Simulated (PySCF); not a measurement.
## Run report: Si₄N₂H₁₂, geometry relaxation

The run: geometry relaxation of Si₄N₂H₁₂, SMILES [SiH3]N[SiH]([SiH3])N[SiH3]. Method and program: PBE0-D3(BJ)/def2-SVP geometry optimisation, gas phase (PySCF 2.14.0).

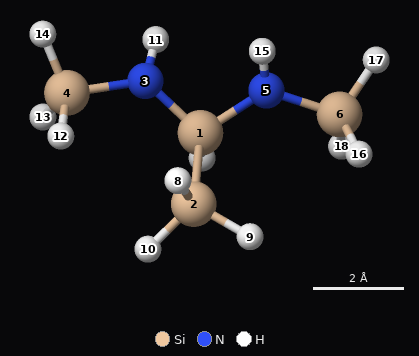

*The input geometry (ball-and-stick view, seen at a tilt; atoms are numbered from 1 in the order of the input).*

### Results in brief

```json
{"quantity": "outcome", "value": "converged"}
{"quantity": "total energy", "value": "−1273.709714 hartree"}
{"quantity": "dipole moment", "value": "1.31 D"}
{"quantity": "point group", "value": "C1"}
{"quantity": "hardware", "value": "1 CPU thread, shared host"}
{"quantity": "wall time", "value": "5.3 min"}
{"quantity": "peak memory", "value": "0.89 GiB"}
```

### The input
```
{"job": {"xc": "PBE0", "basis": "def2-SVP", "d3": "d3bj", "grid": 2, "kind": "geom", "shake": 0.01}, "charge": 0, "multiplicity": 1}
Si    -0.125708    -0.395695    -0.205556
Si     0.362982     1.442740    -1.525697
N      1.208424    -0.822881     0.746635
Si     2.881917    -1.111825     0.229250
N     -1.384056    -0.077116     0.967350
Si    -3.048628     0.286054     0.679934
H     -0.640520    -1.546408    -0.950204
H      1.170832     2.505977    -0.871658
H     -0.839969     2.131328    -1.999820
H      1.127832     1.076494    -2.714189
H      0.974863    -1.286197     1.625924
H      3.238124     0.040465    -0.571685
H      2.943171    -2.332023    -0.571993
H      3.627170    -1.234964     1.462831
H     -1.042481     0.206536     1.880117
H     -3.217704     1.606328     0.050153
H     -3.691269     0.273888     1.992060
H     -3.563752    -0.757059    -0.197536
```

The first line tells a small driver script what to run in PySCF; the rest is the geometry in Å.

Launched with:
```bash
OMP_NUM_THREADS=1 python <driver script> task.json out
```

### Output
```
step   0  E = -1273.69214531  max force = 0.037023
step   1  E = -1273.70468883  max force = 0.004737
step   2  E = -1273.70547305  max force = 0.001786
step   3  E = -1273.70674650  max force = 0.005460
step   4  E = -1273.70783568  max force = 0.007553
step   5  E = -1273.70852991  max force = 0.004706
step   6  E = -1273.70902253  max force = 0.002259
step   7  E = -1273.70923596  max force = 0.002353
step   8  E = -1273.70940992  max force = 0.002760
step   9  E = -1273.70951551  max force = 0.001200
step  10  E = -1273.70957190  max force = 0.001117
step  11  E = -1273.70959760  max force = 0.000822
step  12  E = -1273.70961528  max force = 0.000491
step  13  E = -1273.70963341  max force = 0.000682
step  14  E = -1273.70965636  max force = 0.001143
step  15  E = -1273.70968026  max force = 0.001070
step  16  E = -1273.70970066  max force = 0.000737
step  17  E = -1273.70971450  max force = 0.000410
optimisation converged
```

### Trajectory as extended XYZ (Å, eV, eV/Å), 12 of the 18 frames kept, from step=0 to step=17
```
18
Properties=species:S:1:pos:R:3:forces:R:3 step=0 energy=-34658.92864
Si   -0.1257   -0.3957   -0.2056   -1.0633   0.0994   0.7114
Si    0.3630    1.4427   -1.5257    0.3184   0.3305   0.0265
N     1.2084   -0.8229    0.7466    1.7989  -0.3535   0.6040
Si    2.8819   -1.1118    0.2293   -1.9038   0.1461   0.4205
N    -1.3841   -0.0771    0.9674    0.2869   0.0858   0.0285
Si   -3.0486    0.2861    0.6799    0.6073   0.0055   0.1313
H    -0.6405   -1.5464   -0.9502   -0.2598  -0.3245  -0.7926
H     1.1708    2.5060   -0.8717    0.1113   0.0026   0.3601
H    -0.8400    2.1313   -1.9998   -0.6484   0.1267  -0.1609
H     1.1278    1.0765   -2.7142    0.3720  -0.2821  -0.6432
H     0.9749   -1.2862    1.6259   -0.0694  -0.0165  -0.1917
H     3.2381    0.0405   -0.5717    0.4762   0.6299  -0.5212
H     2.9432   -2.3320   -0.5720    0.3420  -0.5594  -0.3863
H     3.6272   -1.2350    1.4628    0.7283  -0.1002   0.6130
H    -1.0425    0.2065    1.8801    0.1049   0.1630   0.0128
H    -3.2177    1.6063    0.0502   -0.2745   0.4207  -0.2337
H    -3.6913    0.2739    1.9921   -0.4745   0.0288   0.4896
H    -3.5638   -0.7571   -0.1975   -0.4528  -0.4028  -0.4683
18
Properties=species:S:1:pos:R:3:forces:R:3 step=2 energy=-34659.29130
Si   -0.1638   -0.4181   -0.1395   -0.0712   0.0254   0.0052
Si    0.4353    1.3901   -1.5280    0.0631  -0.0048   0.0048
N     1.2281   -0.8891    0.7916    0.0280  -0.0918   0.0345
Si    2.8609   -1.0733    0.2079    0.0568   0.0146   0.0609
N    -1.4094   -0.0075    1.0115    0.0282   0.0041   0.0136
Si   -3.0933    0.3125    0.6983   -0.0618  -0.0407   0.0273
H    -0.7230   -1.5063   -1.0107   -0.0581   0.0290   0.0132
H     1.2501    2.3858   -0.7618   -0.0232   0.0157  -0.0055
H    -0.8165    2.0639   -2.0002   -0.0061  -0.0114   0.0012
H     1.2142    0.9669   -2.7348    0.0046  -0.0026   0.0043
H     1.0067   -1.4300    1.6274   -0.0010  -0.0429  -0.0829
H     3.2293    0.1476   -0.5695   -0.0119   0.0015  -0.0065
H     3.0587   -2.2592   -0.6865    0.0051   0.0019  -0.0001
H     3.7638   -1.2312    1.3867    0.0170   0.0164  -0.0038
H    -1.0566    0.3653    1.8906    0.0184   0.0906  -0.0641
H    -3.3437    1.6070   -0.0141    0.0024   0.0039   0.0063
H    -3.8085    0.3628    2.0087   -0.0061  -0.0077  -0.0019
H    -3.6512   -0.7812   -0.1522    0.0159  -0.0010  -0.0064
18
Properties=species:S:1:pos:R:3:forces:R:3 step=3 energy=-34659.32596
Si   -0.1916   -0.4109   -0.1663    0.2808  -0.0572   0.2055
Si    0.4930    1.3779   -1.5432    0.0506  -0.0292  -0.0402
N     1.1841   -0.9653    0.7658   -0.0338  -0.0184  -0.2312
Si    2.8429   -1.0528    0.2268   -0.0417   0.1430   0.0847
N    -1.3975    0.0535    0.9975   -0.0987   0.0305   0.0052
Si   -3.1042    0.2898    0.7372    0.0419  -0.1026   0.0270
H    -0.8200   -1.4588   -1.0358   -0.0631   0.0172   0.0051
H     1.3272    2.3592   -0.7802   -0.0128   0.0025   0.0030
H    -0.7347    2.0915   -2.0241    0.0024  -0.0383  -0.0014
H     1.2649    0.9188   -2.7453   -0.0160   0.0290   0.0488
H     0.9471   -1.5814    1.5419   -0.0485  -0.0280  -0.0480
H     3.1644    0.2463   -0.4458    0.0282  -0.0814   0.0123
H     3.1140   -2.1542   -0.7513    0.0273  -0.0143   0.0161
H     3.7229   -1.2519    1.4221   -0.0273   0.0045  -0.0705
H    -1.0153    0.5132    1.8199    0.0330   0.0832   0.0025
H    -3.4234    1.5257   -0.0438   -0.0518   0.0290  -0.0052
H    -3.7654    0.3903    2.0724   -0.0367   0.0037  -0.0104
H    -3.6274   -0.8850   -0.0226   -0.0337   0.0266  -0.0034
18
Properties=species:S:1:pos:R:3:forces:R:3 step=5 energy=-34659.37448
Si   -0.2230   -0.3422   -0.2285    0.2407  -0.0835   0.2119
Si    0.6028    1.3927   -1.5906   -0.0597   0.0046  -0.0185
N     1.1086   -1.0822    0.6341   -0.1151  -0.0289  -0.2420
Si    2.8145   -1.0519    0.2765   -0.0360   0.0711   0.0241
N    -1.3732    0.2211    0.9508   -0.0396   0.1313  -0.0704
Si   -3.1150    0.2126    0.8475    0.0910  -0.0449   0.0175
H    -1.0002   -1.2941   -1.0855   -0.0063  -0.0093  -0.0097
H     1.4401    2.3709   -0.8295    0.0031  -0.0071   0.0198
H    -0.5908    2.1319   -2.1154    0.0095  -0.0250  -0.0231
H     1.3878    0.8800   -2.7588    0.0189   0.0149   0.0294
H     0.8127   -1.8234    1.2681    0.0049   0.0192   0.0276
H     3.1558    0.3189   -0.2125    0.0008  -0.0257  -0.0040
H     3.2489   -2.0275   -0.7737    0.0041  -0.0226   0.0152
H     3.5749   -1.3493    1.5291    0.0007  -0.0029  -0.0223
H    -0.9729    0.8659    1.6295   -0.0515  -0.0085   0.0393
H    -3.6812    1.2908   -0.0248   -0.0219   0.0090   0.0054
H    -3.6699    0.3961    2.2223   -0.0207  -0.0016   0.0022
H    -3.5390   -1.1044    0.2869   -0.0228   0.0100  -0.0023
18
Properties=species:S:1:pos:R:3:forces:R:3 step=6 energy=-34659.38789
Si   -0.2229   -0.3065   -0.2372   -0.0605  -0.0034   0.0602
Si    0.6458    1.4058   -1.5938   -0.0552   0.0250   0.0053
N     1.0834   -1.1146    0.5812   -0.0557  -0.0777  -0.0658
Si    2.7960   -1.0638    0.2763    0.0454  -0.0174  -0.0025
N    -1.3744    0.3008    0.9253    0.0690   0.1162  -0.0863
Si   -3.1136    0.1817    0.8875    0.0003  -0.0210   0.0085
H    -1.0385   -1.2289   -1.0923    0.0113  -0.0058  -0.0043
H     1.4483    2.3999   -0.8153   -0.0054   0.0001   0.0154
H    -0.5311    2.1229   -2.1801    0.0067  -0.0033  -0.0214
H     1.4825    0.8793   -2.7162    0.0317  -0.0021  -0.0004
H     0.7713   -1.8795    1.1783    0.0296   0.0178   0.0341
H     3.1454    0.3085   -0.1947   -0.0156   0.0215  -0.0088
H     3.2704   -2.0337   -0.7624   -0.0140  -0.0084   0.0074
H     3.5273   -1.3671    1.5425    0.0137   0.0033   0.0197
H    -0.9990    1.0065    1.5566   -0.0328  -0.0364   0.0339
H    -3.7874    1.1901    0.0059    0.0201   0.0014   0.0061
H    -3.6393    0.3807    2.2729    0.0078  -0.0050   0.0034
H    -3.4834   -1.1762    0.3908    0.0034  -0.0048  -0.0044
18
Properties=species:S:1:pos:R:3:forces:R:3 step=8 energy=-34659.39843
Si   -0.2316   -0.2772   -0.2689   -0.1419   0.0206  -0.0783
Si    0.6830    1.4268   -1.6025    0.0200  -0.0091   0.0015
N     1.0433   -1.1541    0.5192    0.0696  -0.0557   0.0580
Si    2.7658   -1.0871    0.2784    0.0143  -0.0237   0.0023
N    -1.3728    0.3858    0.8709    0.0255   0.0471  -0.0158
Si   -3.0983    0.1535    0.9351   -0.0447  -0.0121   0.0046
H    -1.0743   -1.1732   -1.1257    0.0000   0.0061   0.0082
H     1.3956    2.4495   -0.7733   -0.0138   0.0060   0.0041
H    -0.4585    2.1008   -2.2977   -0.0020   0.0048  -0.0023
H     1.6295    0.9103   -2.6398    0.0028   0.0068  -0.0064
H     0.7194   -1.9166    1.1127   -0.0027   0.0133   0.0019
H     3.1024    0.2707   -0.2420   -0.0014   0.0096   0.0016
H     3.2825   -2.0994   -0.6973   -0.0020   0.0046  -0.0005
H     3.4669   -1.3221    1.5772    0.0030   0.0124   0.0115
H    -1.0179    1.1240    1.4748    0.0360  -0.0224   0.0150
H    -3.8800    1.1110    0.0873    0.0150   0.0007   0.0010
H    -3.5623    0.3332    2.3459    0.0107  -0.0052  -0.0016
H    -3.4115   -1.2300    0.4710    0.0115  -0.0037  -0.0047
18
Properties=species:S:1:pos:R:3:forces:R:3 step=9 energy=-34659.40130
Si   -0.2409   -0.2732   -0.2944   -0.0180   0.0024  -0.0521
Si    0.6867    1.4334   -1.6165    0.0336  -0.0209  -0.0028
N     1.0267   -1.1661    0.4945    0.0617  -0.0205   0.0252
Si    2.7543   -1.0961    0.2891   -0.0223   0.0096   0.0068
N    -1.3655    0.4068    0.8488   -0.0377   0.0181   0.0076
Si   -3.0854    0.1474    0.9517   -0.0183   0.0038   0.0113
H    -1.0942   -1.1603   -1.1487   -0.0047   0.0043   0.0136
H     1.3617    2.4643   -0.7656   -0.0091   0.0025   0.0011
H    -0.4430    2.0950   -2.3424   -0.0042   0.0018   0.0034
H     1.6693    0.9327   -2.6283   -0.0083   0.0094  -0.0021
H     0.6955   -1.9193    1.0955   -0.0194   0.0048  -0.0044
H     3.0899    0.2525   -0.2574    0.0068  -0.0035   0.0019
H     3.2941   -2.1299   -0.6501    0.0053   0.0034  -0.0007
H     3.4324   -1.2905    1.6078   -0.0022   0.0069  -0.0028
H    -1.0016    1.1375    1.4563    0.0375  -0.0191  -0.0023
H    -3.8955    1.1083    0.1365   -0.0033   0.0000   0.0007
H    -3.5170    0.2976    2.3760   -0.0024  -0.0049  -0.0009
H    -3.3865   -1.2339    0.4726    0.0050   0.0017  -0.0033
18
Properties=species:S:1:pos:R:3:forces:R:3 step=11 energy=-34659.40354
Si   -0.2487   -0.2870   -0.3270    0.0423  -0.0104   0.0215
Si    0.6897    1.4227   -1.6375    0.0007  -0.0004  -0.0026
N     1.0162   -1.1803    0.4727   -0.0089   0.0088  -0.0260
Si    2.7461   -1.0875    0.3075   -0.0066   0.0156   0.0125
N    -1.3598    0.4022    0.8248   -0.0364   0.0024   0.0043
Si   -3.0793    0.1567    0.9664    0.0228   0.0025  -0.0046
H    -1.1091   -1.1700   -1.1762   -0.0025  -0.0066   0.0060
H     1.3333    2.4575   -0.7670    0.0025  -0.0010  -0.0014
H    -0.4360    2.0776   -2.3765   -0.0014  -0.0017   0.0022
H     1.6940    0.9443   -2.6380   -0.0032  -0.0007   0.0010
H     0.6768   -1.9248    1.0798   -0.0036  -0.0037  -0.0064
H     3.0749    0.2554   -0.2574    0.0010  -0.0051  -0.0019
H     3.3265   -2.1302   -0.5968    0.0020  -0.0009   0.0009
H     3.3961   -1.2399    1.6459    0.0000  -0.0016  -0.0042
H    -0.9645    1.1029    1.4478    0.0059   0.0009  -0.0020
H    -3.8998    1.1554    0.2096   -0.0059   0.0022   0.0035
H    -3.4726    0.2537    2.4062   -0.0055  -0.0028   0.0008
H    -3.4027   -1.2027    0.4413   -0.0030   0.0024  -0.0036
18
Properties=species:S:1:pos:R:3:forces:R:3 step=12 energy=-34659.40402
Si   -0.2493   -0.2932   -0.3318    0.0196   0.0012   0.0251
Si    0.6879    1.4156   -1.6437   -0.0124   0.0072  -0.0010
N     1.0166   -1.1854    0.4664   -0.0252   0.0035  -0.0174
Si    2.7465   -1.0799    0.3146    0.0100   0.0072   0.0067
N    -1.3581    0.3982    0.8224    0.0000  -0.0066  -0.0040
Si   -3.0781    0.1625    0.9672    0.0081   0.0026  -0.0033
H    -1.1130   -1.1770   -1.1767    0.0018  -0.0067   0.0017
H     1.3289    2.4519   -0.7732    0.0043  -0.0007  -0.0023
H    -0.4404    2.0680   -2.3812    0.0006  -0.0004   0.0003
H     1.6918    0.9402   -2.6455    0.0018  -0.0043   0.0001
H     0.6761   -1.9315    1.0711    0.0069  -0.0075  -0.0049
H     3.0708    0.2637   -0.2506   -0.0025  -0.0001  -0.0024
H     3.3422   -2.1195   -0.5833   -0.0019  -0.0021   0.0018
H     3.3881   -1.2252    1.6577    0.0008  -0.0011   0.0007
H    -0.9528    1.0876    1.4519   -0.0093   0.0063  -0.0020
H    -3.8962    1.1812    0.2346    0.0003   0.0032   0.0034
H    -3.4671    0.2324    2.4099   -0.0022  -0.0031   0.0006
H    -3.4128   -1.1836    0.4155   -0.0007   0.0015  -0.0031
18
Properties=species:S:1:pos:R:3:forces:R:3 step=14 energy=-34659.40514
Si   -0.2499   -0.3071   -0.3402   -0.0442   0.0231   0.0029
Si    0.6796    1.3969   -1.6629   -0.0160   0.0066   0.0017
N     1.0177   -1.2076    0.4418   -0.0126  -0.0080   0.0196
Si    2.7475   -1.0540    0.3412    0.0198  -0.0114  -0.0081
N    -1.3519    0.3937    0.8174    0.0588  -0.0230  -0.0047
Si   -3.0718    0.1739    0.9722   -0.0302   0.0051   0.0019
H    -1.1232   -1.1922   -1.1735    0.0097  -0.0015  -0.0059
H     1.3177    2.4437   -0.8033    0.0018   0.0015  -0.0019
H    -0.4543    2.0366   -2.4028    0.0029   0.0031  -0.0027
H     1.6836    0.9173   -2.6625    0.0064  -0.0054  -0.0008
H     0.6800   -1.9737    1.0226    0.0140  -0.0101  -0.0045
H     3.0507    0.2986   -0.2129   -0.0043   0.0074  -0.0008
H     3.3941   -2.0752   -0.5424   -0.0051  -0.0027   0.0026
H     3.3584   -1.1874    1.6995    0.0016   0.0044   0.0071
H    -0.9317    1.0661    1.4557   -0.0218   0.0139  -0.0063
H    -3.8838    1.2495    0.3178    0.0103   0.0029   0.0019
H    -3.4505    0.1553    2.4198    0.0042  -0.0051  -0.0008
H    -3.4313   -1.1284    0.3378    0.0045  -0.0010  -0.0012
18
Properties=species:S:1:pos:R:3:forces:R:3 step=15 energy=-34659.40579
Si   -0.2511   -0.3137   -0.3475   -0.0550   0.0224  -0.0103
Si    0.6750    1.3867   -1.6769   -0.0061   0.0005   0.0016
N     1.0167   -1.2251    0.4207    0.0083  -0.0066   0.0307
Si    2.7452   -1.0362    0.3620    0.0099  -0.0150  -0.0114
N    -1.3472    0.3945    0.8115    0.0530  -0.0239   0.0041
Si   -3.0659    0.1765    0.9800   -0.0322   0.0045   0.0027
H    -1.1295   -1.1983   -1.1756    0.0089   0.0014  -0.0062
H     1.3076    2.4439   -0.8261   -0.0013   0.0020  -0.0001
H    -0.4588    2.0153   -2.4262    0.0027   0.0038  -0.0032
H     1.6846    0.9010   -2.6684    0.0042  -0.0026  -0.0003
H     0.6829   -2.0101    0.9778    0.0072  -0.0073  -0.0059
H     3.0321    0.3237   -0.1828   -0.0023   0.0067   0.0004
H     3.4294   -2.0436   -0.5087   -0.0035  -0.0020   0.0023
H     3.3305   -1.1605    1.7327    0.0018   0.0069   0.0058
H    -0.9230    1.0658    1.4483   -0.0141   0.0144  -0.0096
H    -3.8772    1.2851    0.3822    0.0100   0.0021   0.0009
H    -3.4327    0.0965    2.4288    0.0042  -0.0055  -0.0015
H    -3.4375   -1.0955    0.2935    0.0042  -0.0017  -0.0002
18
Properties=species:S:1:pos:R:3:forces:R:3 step=17 energy=-34659.40672
Si   -0.2566   -0.3169   -0.3673   -0.0082  -0.0015  -0.0132
Si    0.6754    1.3781   -1.6996    0.0087  -0.0039  -0.0008
N     1.0092   -1.2514    0.3794    0.0211   0.0073   0.0157
Si    2.7326   -1.0116    0.3968   -0.0096  -0.0042  -0.0041
N    -1.3410    0.4041    0.7933   -0.0109  -0.0071   0.0165
Si   -3.0534    0.1667    1.0032    0.0028   0.0007  -0.0005
H    -1.1407   -1.1975   -1.1921    0.0003   0.0004   0.0005
H     1.2829    2.4548   -0.8548   -0.0030  -0.0004   0.0032
H    -0.4471    1.9868   -2.4817    0.0007   0.0014  -0.0009
H     1.7098    0.8848   -2.6618   -0.0029   0.0024   0.0002
H     0.6799   -2.0687    0.8909   -0.0075  -0.0013  -0.0058
H     2.9983    0.3548   -0.1434    0.0019  -0.0009   0.0005
H     3.4775   -2.0058   -0.4381    0.0010  -0.0006   0.0011
H     3.2695   -1.1076    1.7903    0.0013   0.0044  -0.0015
H    -0.9173    1.0944    1.4100    0.0071   0.0063  -0.0101
H    -3.8771    1.3097    0.4953   -0.0005   0.0004   0.0004
H    -3.3852   -0.0040    2.4529   -0.0015  -0.0029  -0.0009
H    -3.4356   -1.0647    0.2522   -0.0006  -0.0005   0.0000
```

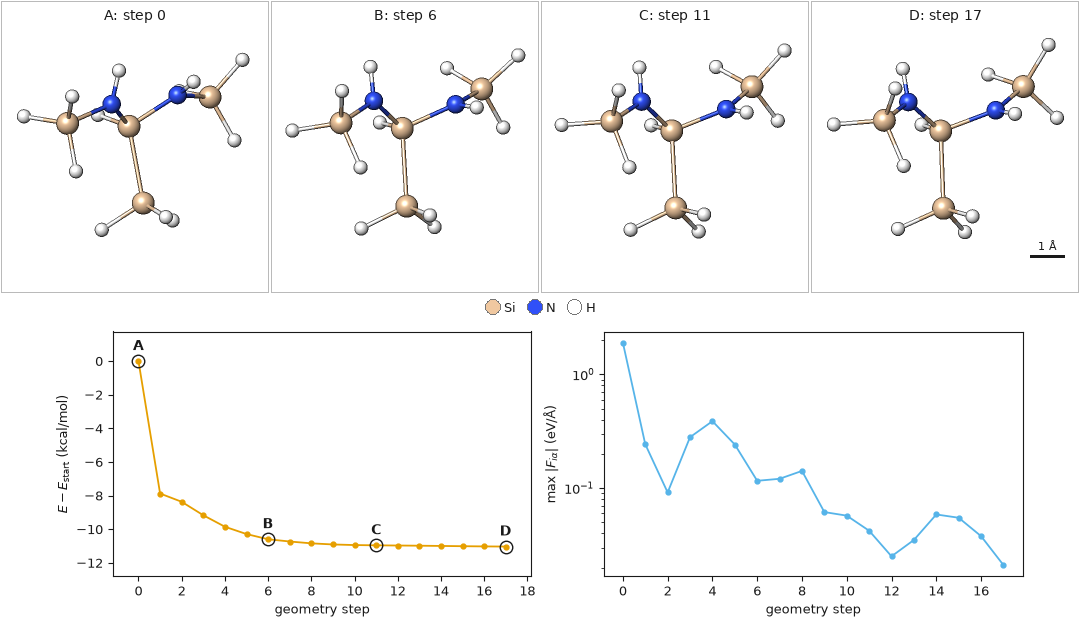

*Frames of the relaxation (ball-and-stick view, seen at a tilt) above the curves, on which the letters mark them (steps are counted from 0).*

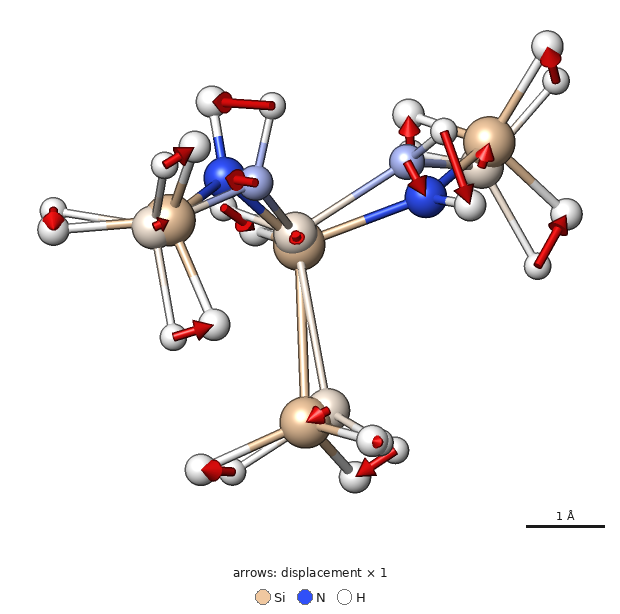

*Start (faint) and end (solid) with the displacements as red arrows, at true length (ball-and-stick view, seen at a tilt). The two geometries are laid on each other by the best rigid fit.*

The energy falls by 11.0 kcal/mol in 17 geometry steps. The largest force component goes from 1.9 to 0.021 eV/Å. The largest move after the best rigid fit is that of H11, 1.13 Å. By element the largest moves are H 1.13 Å, N 0.62 Å, Si 0.36 Å. Distances before and after: Si4–H14 1.446 → 1.496 Å, Si1–N3 1.694 → 1.742 Å, Si4–H12 1.448 → 1.493 Å, N3–Si4 1.775 → 1.740 Å. Among the angles that change: N3–Si1–N5 103.6° → 112.9°, N3–Si4–H14 104.5° → 110.8°, Si1–Si2–H9 112.6° → 107.0°. (Atoms are counted from 1 in the order of the input.)

Hardware used: one thread of Arm Neoverse V2. The machine was shared with other jobs.
